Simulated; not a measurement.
The electronic bands computed for Sb2Se3 quintuple layer, single.

Level of theory: plane-wave DFT, PBE, built-in PAW. Settings: cutoff 420 eV, 12×12×1 k-mesh, smearing width 0.05 eV, surface Sb2Se3 quintuple layer, single. The program's warnings: xc potential rough in thin density. The slab has an inversion centre, so with spin-orbit coupling every level stays doubly degenerate, and a Rashba splitting of one face can't be read off as a split pair. Semilocal functionals give gaps that are too small, and confinement in a thin slab widens them. The in-plane lattice is held at a typed value, so part of the relaxation answers the strain against the functional's own lattice constant.

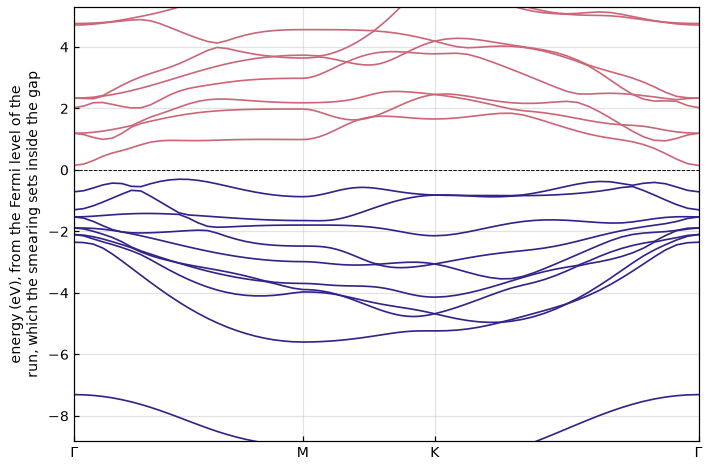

Electronic bands along the path; lines of filled and empty bands in two colours.

**Question.** Read off the main features.

On this path the gap is indirect, 0.45 eV, with the valence top between Γ and M and the conduction bottom at Γ. The least direct gap is 0.86 eV. The 78 valence electrons fill 39 bands exactly, which allows a gap.

Electronic bands along the path, in eV, zero at the Fermi level of the run, which the smearing sets inside the gap:

```csv
point,band 36,band 37,band 38,band 39,band 40,band 41,band 42,band 43
Γ,-1.53,-1.53,-1.29,-0.71,0.15,1.19,1.19,2.03
M,-2.48,-1.79,-1.65,-0.87,0.99,1.98,2.19,2.98
K,-3.06,-2.14,-0.82,-0.82,1.66,2.46,2.46,3.78
Γ,-1.53,-1.53,-1.29,-0.71,0.15,1.19,1.19,2.03
```

Wall times in the study that this comes from, which may hold more runs than are used here (Sb2Se3, 5 atoms, k-mesh 12×12×1, cutoff 420 eV), all on 4 threads of Intel Xeon Platinum 8559C (Emerald Rapids), shared host:

| run | level | runs | wall time |
| --- | --- | --- | --- |
| relaxation of atoms | PBE-D3(BJ) | 1 | 16 s |
| SCF, bands and DOS | PBE | 1 | 17 s |
| SCF and bands | PBE, spin-orbit | 2 | 86 to 99 s each |

[Logs are printed without paths, hosts, clocks, repeated set-up lines and the standing remarks that a program may print on its own settings, such as how far it seeks lower states.]

[Hosts, paths, dates, database ids (printed as entryN), source tags and the programs' standing remarks are cut or masked in the printed files.]

[Maps of the electrostatic potential energy from the program leave out the sawtooth potential of an applied field or a dipole correction, so their vacuum need not be flat; planar profiles and work functions include it.]
